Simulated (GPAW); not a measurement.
## Al chain with one Ag atom in line: current against bias, fitted and tested on a withheld row

System: Al chain with one Ag atom in line, 14 Al and 1 Ag in the cell. Cell as run: a = 9.000, b = 9.000, c = 36.202 Å, angles 90.0, 90.0, 90.0°, 15 atoms. From the study “Geometry or basis: what sets the conductance of an Al chain with one Ag atom in line”.

Method: GPAW LCAO, PAW setups; relaxation of the junction within the symmetry of its start, lead ends held; GPAW LCAO, PAW setups; Landauer transmission from Green's functions with principal layers (ASE), zero bias (GPAW 26.7.0). Settings shared by all rows: DZP basis, PBE, grid spacing 0.2 Å, smearing width 0.1 eV, energies (-2, 2, 0.025) eV, broadening 0.0001 eV, 1×1×2 SCF mesh, 12 k-points along the leads, period 9.6 Å, temperature 300 K. The leads kept an estimated spacing and the cell its length, so the junction may be under some tension or compression. The geometry comes from the orbital basis, which tends to overbind, and kept the symmetry of the start, so a structure of lower symmetry may lie lower. The run had no spin polarisation, so a magnetic state, which chains and small molecules with open shells often have, wasn't tested. The currents use the zero-bias T(E) throughout, which holds only while the bias is small against the distance to the nearest feature.

Current through one cell, from the zero-bias transmission. not self-consistent under bias; the bias window is split evenly.

Results; the value marked ? is withheld:

```
bias (V)  current (μA)
     0.1          4.96
     0.2          9.75
     0.5         21.86
       1         36.28
     1.5             ?
       2         68.42
```

Choose a law, fit it, and give the withheld current (bias = 1.5 V).

**Law.** With a transmission fixed at zero bias and a window split evenly, the current is odd in the bias: the first term is the conductance and the next ones follow the change of the transmission across the window. In symbols, I = c1 V + c3 V³ + c5 V⁵, with current in μA.

**Fit.** Least squares on 5 rows gives c1 = 47.5467, c3 = -13.958 and c5 = 2.656.

```
bias (V)  computed     fit  computed − fit
     0.1      4.96   4.741           0.219
     0.2      9.75   9.399           0.351
     0.5     21.86  22.112          -0.252
       1     36.28  36.245           0.035
       2     68.42  68.421          -0.001
```

In this fit the linear term is a conductance of 0.614 G₀ (G₀ = 77.48 μS).

**Prediction.** At bias = 1.5 V the law predicts 44.381 μA. The computed value is 50.98 μA, 6.599 above the prediction (14.9 % of it). The row lies between fitted rows, so this is an interpolation. The miss is 30 times the rms residual of the fit, 0.217.

So the prediction fails: the law follows the fitted rows but not this one.

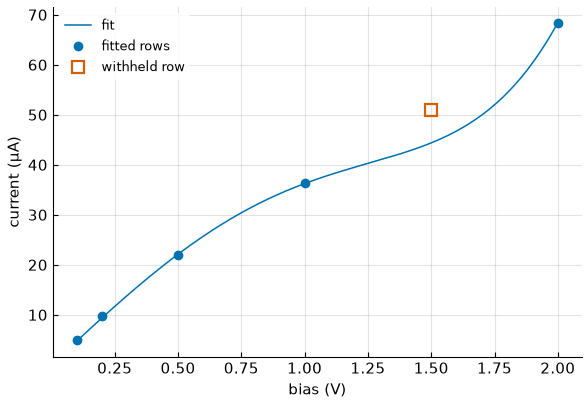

The rows, the fitted law and the withheld row.

The run (GPAW, transmission, PBE, LCAO, Al14Ag, 15 atoms, k-mesh 1×1×2, basis dzp, transverse mesh 1×1) took 64 s on 1 thread of Arm Neoverse V1, shared host.

[Logs are printed without paths, hosts, clocks, repeated set-up lines and the standing remarks that a program may print on its own settings, such as how far it seeks lower states.]

[Hosts, paths, dates, database ids (printed as entryN), source tags and the programs' standing remarks are cut or masked in the printed files.]
